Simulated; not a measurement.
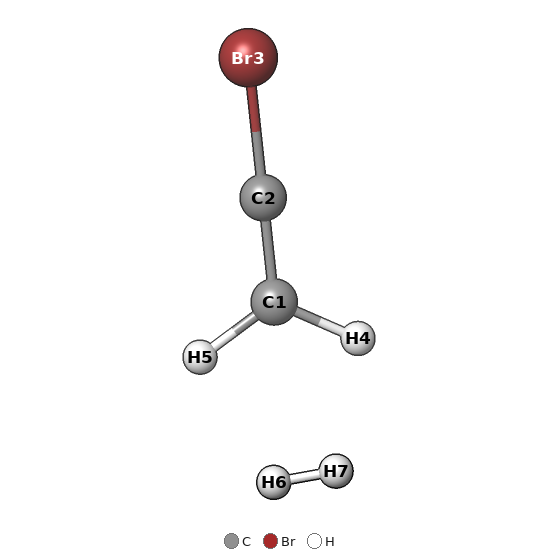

Numbered structure. State: charge +1, singlet. Computed geometry: PBE0-D4/def2-TZVP optimisation. No frequency run is at hand to confirm it as a minimum.

What are the angles C2–C1–H4, H4–C1–H5, C1–C2–Br3?

```json
{"angle": "C2–C1–H4", "degrees": "120.8"}
{"angle": "H4–C1–H5", "degrees": "118.5"}
{"angle": "C1–C2–Br3", "degrees": "179.8"}
```

Cost: the PBE0-D4/def2-TZVP run behind this (7 atoms in its input) took 31 s of wall time on 2 threads of Intel Xeon 6975P-C. The host was shared with other jobs. The program was a development build.
